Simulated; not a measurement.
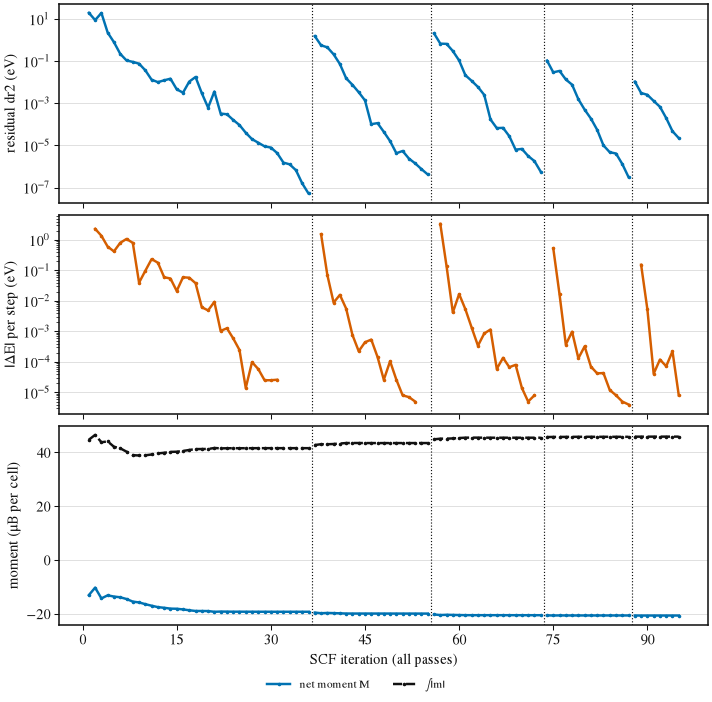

The plot shows the SCF iterations of a calculation: density residual dr2, step-to-step change of the Harris–Foulkes energy, magnetic moments. Each stretch between dotted lines is the SCF of one geometry step of a relaxation. Energy differences below 3 × 10⁻⁶ eV aren't drawn. dr2 is the charge part; the magnetisation has a residual of its own.

Program: an electronic-structure code.

```
crystal:
  lattice:
    - [-5.37612921, 3.58408614, 1.79204307]
    - [5.37612921, 3.58408614, -1.79204307]
    - [-1.79204307, -3.58408614, -5.37612921]
  atoms:
    - { symbol: Al, position: [0.6485966391, 0.5496906427, 0.6967850507] }
    - { symbol: Mn, position: [0.0444672027, 0.3473102554, 0.8936346797], spin: -4.0 }
    - { symbol: Mn, position: [0.1015739244, 0.7015552609, 0.8032297504], spin: -4.0 }
    - { symbol: Mn, position: [0.1493208508, 0.0483832578, 0.6938892056], spin: 4.0 }
    - { symbol: Mn, position: [0.1967228708, 0.4001726731, 0.5987325771], spin: -4.0 }
    - { symbol: Mn, position: [0.5978543452, 0.2047214666, 0.8065717779], spin: 4.0 }
    - { symbol: Mn, position: [0.6997306668, 0.9011274579, 0.6024385761], spin: -4.0 }
    - { symbol: Mn, position: [0.2970127813, 0.0937001192, 0.3939897739], spin: 4.0 }
    - { symbol: Mn, position: [0.7527744797, 0.2473120557, 0.4966519975], spin: -4.0 }
    - { symbol: Mn, position: [0.8043235006, 0.6036885204, 0.4019651059], spin: -4.0 }
    - { symbol: Mn, position: [0.8545493371, 0.9524394257, 0.3008065938], spin: -4.0 }
    - { symbol: Mn, position: [0.9539966074, 0.6516517601, 0.1045996349], spin: -4.0 }
    - { symbol: Ni, position: [0.5523731699, 0.846605055, 0.90208075], spin: 2.0 }
    - { symbol: Ni, position: [0.2447048433, 0.7421372371, 0.4928693088], spin: 2.0 }
    - { symbol: Ni, position: [0.3529743695, 0.4518285341, 0.2982767748], spin: 2.0 }
    - { symbol: Ni, position: [0.4018174679, 0.8026982113, 0.1993334401], spin: 2.0 }
    - { symbol: Ni, position: [0.0034725137, 0.0041179503, 0.0022092003], spin: 2.0 }
    - { symbol: Ni, position: [0.4492801606, 0.14835494, 0.1016006312], spin: 2.0 }
    - { symbol: Ni, position: [0.5035124844, 0.5026307332, 0.0033814973], spin: 2.0 }
    - { symbol: Ni, position: [0.9018505369, 0.2995759245, 0.1969356694], spin: 2.0 }
  symmetry: { detect: false }
basis:
  ecutwfc: 500
kpoints:
  mp_grid: { grid: [3, 3, 2], shift: [0.0, 0.0, 0.5] }
hamiltonian:
  xc: r2scan
scf:
  occupations: { method: gaussian, width: 0.1 }
  lower_state_search: "off"
output:
  forces: true
  stress: true
  eigenvalues: true
  populations: true
magnetization:
  spin_polarized: true
relax:
  adjacent_minimum: "off"
  f_tol: 0.04
  max_steps: 50
  cell: { stress_tol: 0.3 }
```

Command:
```bash
dft run input.yaml --threads 4 --pin off --max-ram 9216MiB --backend cpu --events-out ev --progress --plain --runs-dir out
```

Question: How did this run end?

Answer: It did not finish: the time limit cut it off after 95 iterations in all. There are 5 passes, of 36, 19, 18, 14 and 8 iterations. In pass 5, the residual is still falling at the last step (down to 2.2 × 10⁻⁵). The program keeps the magnetisation out of the quasi-Newton mixer until iteration 2 and then restarts the mixer with it.

Question: What happens to the magnetisation?

Answer: The net moment goes from −13.0 to −20.6 μB per cell, with excursions between −20.7 and −10.3 on the way, though in an unconverged run this needn't be final.

Time and hardware: the r2SCAN cell relaxation behind this (20 atoms in its input) was stopped at its time limit after 16 min of wall time on 4 threads of Intel Xeon at 2.5 GHz (Skylake/Cascade Lake), with a peak memory of 2.5 GiB. The host was shared with other jobs. The program was a development build.
